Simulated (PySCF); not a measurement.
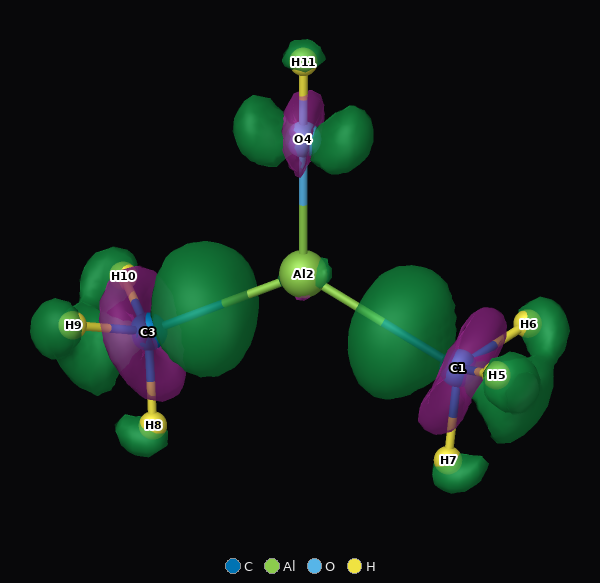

Figure 1: C$_{2}$H$_{7}$AlO, SMILES `C[Al](C)O`. Fukui function f⁻ = ρ(N) − ρ(N−1) at fixed geometry, surfaces at ±0.04 e/Å³ (green positive, purple negative).

Computed with PySCF, ωB97X/def2-SVPD, geometry: GFN2-xTB. No frequency check shows the geometry to be a minimum.

### Which atoms respond most to the removal of an electron?

f⁻ (Hirshfeld-condensed) is largest on C1 and C3 (0.17 each) and Al2 (0.14); the vertical ionisation energy is 9.66 eV (the stability of the cation's solution wasn't checked). Condensed values hint at sites of electrophilic attack but needn't mark the atom that reacts. Shares this close don't rank the sites. Orbital relaxation makes it negative in places (0.21 e in all).

```json
{"atom": "C1", "f⁻": "+0.17", "charge": "−0.28"}
{"atom": "Al2", "f⁻": "+0.14", "charge": "+0.61"}
{"atom": "C3", "f⁻": "+0.17", "charge": "−0.28"}
{"atom": "O4", "f⁻": "+0.07", "charge": "−0.40"}
{"atom": "H5", "f⁻": "+0.07", "charge": "+0.03"}
{"atom": "H6", "f⁻": "+0.07", "charge": "+0.03"}
{"atom": "H7", "f⁻": "+0.06", "charge": "+0.03"}
{"atom": "H8", "f⁻": "+0.06", "charge": "+0.03"}
{"atom": "H9", "f⁻": "+0.07", "charge": "+0.03"}
{"atom": "H10", "f⁻": "+0.07", "charge": "+0.03"}
{"atom": "H11", "f⁻": "+0.05", "charge": "+0.17"}
```

Run time: 64 s on 1 thread of AMD EPYC 7R43 64-Core Processor (Zen 3), on a shared host, peak memory 0.72 GiB.
